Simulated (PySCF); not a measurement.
**Ge2H6O: single-point calculation**

Ge2H6O, computed with BLYP/6-31G*, RKS (PySCF 2.14.0).

The geometry comes from this level: PBE0-D4/def2-TZVP.

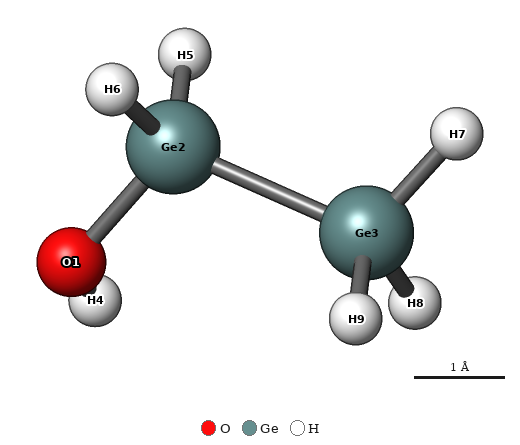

**Figure 1.** The input geometry (ball-and-stick view, seen at a tilt; atoms are numbered from 1 in the order of the input). Sticks mark near contacts.

Input (run.py)
```python
# [OH][GeH2][GeH3]
from pyscf import gto, dft

mol = gto.Mole()
mol.atom = '''
O   -1.649900   1.102000  -0.817800
Ge   0.053100   1.017200  -0.275500
Ge   0.516800  -1.167600   0.682600
H   -1.833800   0.499900  -1.542000
H    0.984700   1.303500  -1.474800
H    0.162600   2.147500   0.757600
H    1.999000  -1.277800   1.079100
H    0.207700  -2.263300  -0.352700
H   -0.351800  -1.407800   1.926400
'''
mol.basis = '6-31g*'
mol.max_memory = 1860
mol.charge = 0
mol.verbose = 3
mol.build()

ks = dft.RKS(mol)
ks.xc = 'blyp'
ks.grids.level = 4
ks.conv_tol = 1e-08
ks.kernel()

e_final = ks.e_tot
print('E = %.10f Eh' % e_final)
```

Launched with:
```bash
OMP_NUM_THREADS=1 python run.py
```

Output
```
converged SCF energy = -4232.34191103585
E = -4232.3419110358 Eh
```

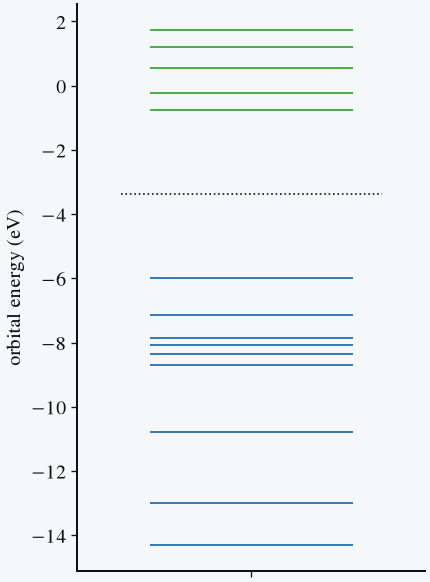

**Figure 2.** Orbital energies near the frontier; the dotted line parts filled from empty levels, and levels within 0.02 eV of each other stand side by side. Highest filled −6.00 eV, lowest empty −0.75 eV, 5.25 eV apart.

Key numbers

```json
{"quantity": "outcome", "value": "converged"}
{"quantity": "total energy", "value": "−4232.341911 hartree"}
{"quantity": "basis functions", "value": "90"}
{"quantity": "HOMO", "value": "−6.01 eV"}
{"quantity": "LUMO", "value": "−0.75 eV"}
{"quantity": "dipole moment", "value": "1.36 D"}
{"quantity": "hardware", "value": "1 thread of Arm Neoverse V2, 24 GiB of memory available, shared host"}
{"quantity": "wall time", "value": "19 s"}
{"quantity": "peak memory", "value": "0.47 GiB"}
```
